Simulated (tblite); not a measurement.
## Geometry relaxation of C$_{2}$F$_{4}$

The run: geometry relaxation of C$_{2}$F$_{4}$ (Tetrafluoroethylene). Method and program: GFN2-xTB geometry optimisation, gas phase (tblite 0.8.0).

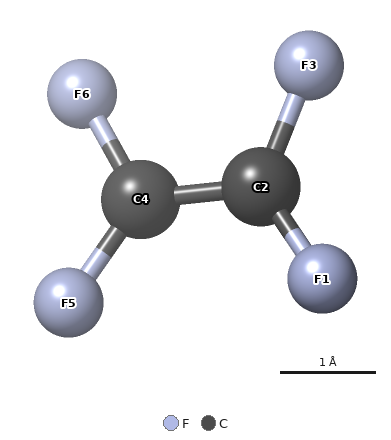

Figure 1. The structure as given in the input (ball-and-stick view, seen at a tilt; atoms are numbered from 1 in the order of the input). Bond lengths as drawn: C–C 1.34 Å and C–F 1.30 to 1.39 Å.

Key numbers

```csv
quantity,value
outcome,converged
total energy,−630.1410 eV
hardware,"1 CPU thread, shared host"
peak memory,0.18 GiB
```

Input file
```
{"job": {"xc": "GFN2-xTB", "basis": "xTB", "kind": "relax"}, "charge": 0, "multiplicity": 1}
F     -1.493500     1.004400    -0.194100
C     -0.684800    -0.013800    -0.160400
F     -1.089400    -1.332800    -0.279800
C      0.627300     0.120500     0.072300
F      1.260800     1.264400     0.329700
F      1.392100    -1.034800     0.146000
```

The first line tells a small driver script what to run in tblite; the rest is the geometry in Å.

Launched with:
```bash
OMP_NUM_THREADS=1 python <driver script> task.json out
```

What the program printed
```
step      E/eV     max force
  0    -629.78088    2.334
  1    -629.96328    1.231
  2    -630.03076    0.944
  3    -630.06935    0.865
  4    -630.10421    0.720
  5    -630.12427    0.439
  6    -630.12998    0.155
  7    -630.13115    0.150
  8    -630.13379    0.215
  9    -630.13555    0.203
 10    -630.13711    0.152
 11    -630.13841    0.150
 12    -630.13981    0.131
 13    -630.14072    0.087
 14    -630.14097    0.033
 15    -630.14099    0.006
 16    -630.14099    0.004
```

Trajectory as extended XYZ (Å, eV, eV/Å), 12 frames, from step=0 to step=16
```
6
Properties=species:S:1:pos:R:3:forces:R:3 step=0 energy=-629.78088
F    -1.4935    1.0044   -0.1941   -0.8410  -0.3740  -0.2350
C    -0.6848   -0.0138   -0.1604    1.4690  -1.7760   0.3650
F    -1.0894   -1.3328   -0.2798   -0.4510   2.1680  -0.0990
C     0.6273    0.1205    0.0723    0.7510  -1.1110   0.3460
F     1.2608    1.2644    0.3297   -0.1810  -1.0190  -0.2960
F     1.3921   -1.0348    0.1460   -0.7460   2.1110  -0.0820
6
Properties=species:S:1:pos:R:3:forces:R:3 step=1 energy=-629.96328
F    -1.5056    0.9991   -0.1975    0.0540  -1.1440  -0.1510
C    -0.6638   -0.0391   -0.1551    0.2020   0.1100   0.2500
F    -1.0959   -1.3018   -0.2812   -0.6790   1.0110  -0.1780
C     0.6381    0.1047    0.0772    0.1930  -0.1730   0.2540
F     1.2583    1.2499    0.3254    0.0270  -0.6270  -0.1980
F     1.3814   -1.0047    0.1448    0.2030   0.8230   0.0240
6
Properties=species:S:1:pos:R:3:forces:R:3 step=2 energy=-630.03076
F    -1.5076    0.9743   -0.2014   -0.0730  -0.6890  -0.1150
C    -0.6541   -0.0436   -0.1487    0.2190   0.5140   0.2190
F    -1.1115   -1.2730   -0.2852   -0.8060   0.1220  -0.2270
C     0.6448    0.0969    0.0837   -0.5680   0.2950   0.0780
F     1.2581    1.2332    0.3203    0.3310   0.0340  -0.0480
F     1.3828   -0.9799    0.1450    0.8980  -0.2750   0.0930
6
Properties=species:S:1:pos:R:3:forces:R:3 step=4 energy=-630.10421
F    -1.5206    0.9239   -0.2116   -0.5080   0.5080  -0.0510
C    -0.6461   -0.0380   -0.1343    0.1520  -0.2380   0.0510
F    -1.1666   -1.2336   -0.3005   -0.4160  -0.3580  -0.1410
C     0.6464    0.0980    0.0981   -0.0730  -0.2540   0.0100
F     1.2749    1.2198    0.3126    0.3780   0.5400   0.0670
F     1.4245   -0.9622    0.1494    0.4660  -0.1970   0.0640
6
Properties=species:S:1:pos:R:3:forces:R:3 step=5 energy=-630.12427
F    -1.5325    0.9181   -0.2152   -0.1990   0.3910   0.0090
C    -0.6456   -0.0398   -0.1300   -0.1180  -0.2720  -0.0320
F    -1.1895   -1.2293   -0.3074   -0.1520  -0.1810  -0.0640
C     0.6489    0.0944    0.1029    0.2460  -0.0970   0.0450
F     1.2863    1.2258    0.3117    0.0580   0.1100  -0.0060
F     1.4449   -0.9611    0.1518    0.1650   0.0500   0.0480
6
Properties=species:S:1:pos:R:3:forces:R:3 step=7 energy=-630.13115
F    -1.5384    0.9244   -0.2157    0.1320   0.0530   0.0470
C    -0.6486   -0.0456   -0.1292   -0.0220  -0.0350  -0.0140
F    -1.2026   -1.2324   -0.3119   -0.0350  -0.0140  -0.0210
C     0.6532    0.0912    0.1053   -0.0570  -0.0360  -0.0180
F     1.2906    1.2287    0.3105   -0.0860  -0.0660  -0.0340
F     1.4582   -0.9582    0.1546    0.0670   0.0980   0.0400
6
Properties=species:S:1:pos:R:3:forces:R:3 step=8 energy=-630.13379
F    -1.5340    0.9308   -0.2132    0.1950  -0.0770   0.0470
C    -0.6511   -0.0506   -0.1296    0.0080   0.0570  -0.0060
F    -1.2104   -1.2348   -0.3151   -0.0240   0.0410  -0.0090
C     0.6520    0.0870    0.1054   -0.0970   0.0240  -0.0240
F     1.2880    1.2265    0.3081   -0.1340  -0.0460  -0.0350
F     1.4680   -0.9510    0.1581    0.0520   0.0010   0.0270
6
Properties=species:S:1:pos:R:3:forces:R:3 step=10 energy=-630.13711
F    -1.5187    0.9385   -0.2070    0.0840  -0.0680   0.0210
C    -0.6537   -0.0577   -0.1308    0.0520   0.0250   0.0000
F    -1.2231   -1.2359   -0.3202   -0.0360   0.0600  -0.0030
C     0.6479    0.0802    0.1043    0.0290   0.0020  -0.0050
F     1.2766    1.2228    0.3029   -0.1260   0.0830  -0.0160
F     1.4836   -0.9400    0.1646   -0.0030  -0.1020   0.0030
6
Properties=species:S:1:pos:R:3:forces:R:3 step=11 energy=-630.13841
F    -1.5103    0.9403   -0.2039   -0.0010  -0.0050   0.0060
C    -0.6533   -0.0602   -0.1314    0.0590  -0.0310   0.0010
F    -1.2285   -1.2348   -0.3222   -0.0410   0.0420  -0.0040
C     0.6471    0.0772    0.1037    0.0940  -0.0260   0.0070
F     1.2684    1.2234    0.3003   -0.0900   0.1200  -0.0060
F     1.4891   -0.9379    0.1672   -0.0210  -0.0990  -0.0050
6
Properties=species:S:1:pos:R:3:forces:R:3 step=13 energy=-630.14072
F    -1.4944    0.9433   -0.1977   -0.0640   0.0540  -0.0110
C    -0.6494   -0.0664   -0.1324    0.0220  -0.0580   0.0020
F    -1.2413   -1.2307   -0.3262   -0.0180  -0.0020  -0.0010
C     0.6502    0.0705    0.1028    0.0800  -0.0320   0.0120
F     1.2485    1.2305    0.2953   -0.0020   0.0590   0.0070
F     1.4988   -0.9392    0.1719   -0.0180  -0.0200  -0.0080
6
Properties=species:S:1:pos:R:3:forces:R:3 step=14 energy=-630.14097
F    -1.4939    0.9435   -0.1975   -0.0230   0.0220  -0.0070
C    -0.6482   -0.0673   -0.1323    0.0050  -0.0190   0.0020
F    -1.2430   -1.2300   -0.3265   -0.0050  -0.0050   0.0010
C     0.6520    0.0697    0.1030    0.0210  -0.0110   0.0040
F     1.2463    1.2326    0.2950    0.0060   0.0140   0.0050
F     1.4993   -0.9407    0.1721   -0.0040  -0.0010  -0.0050
6
Properties=species:S:1:pos:R:3:forces:R:3 step=16 energy=-630.14099
F    -1.4953    0.9434   -0.1981    0.0020   0.0000  -0.0030
C    -0.6482   -0.0671   -0.1321   -0.0010   0.0000   0.0020
F    -1.2424   -1.2301   -0.3262    0.0000   0.0000   0.0020
C     0.6524    0.0700    0.1032   -0.0010   0.0000   0.0000
F     1.2474    1.2329    0.2954   -0.0010   0.0000   0.0020
F     1.4986   -0.9412    0.1716    0.0010   0.0010  -0.0030
```

The GFN2-xTB geometry optimisation behind this (6 atoms in its input) took 0.06 s of wall time on one thread of Arm Neoverse V2. The machine was shared with other jobs, which can slow a run.
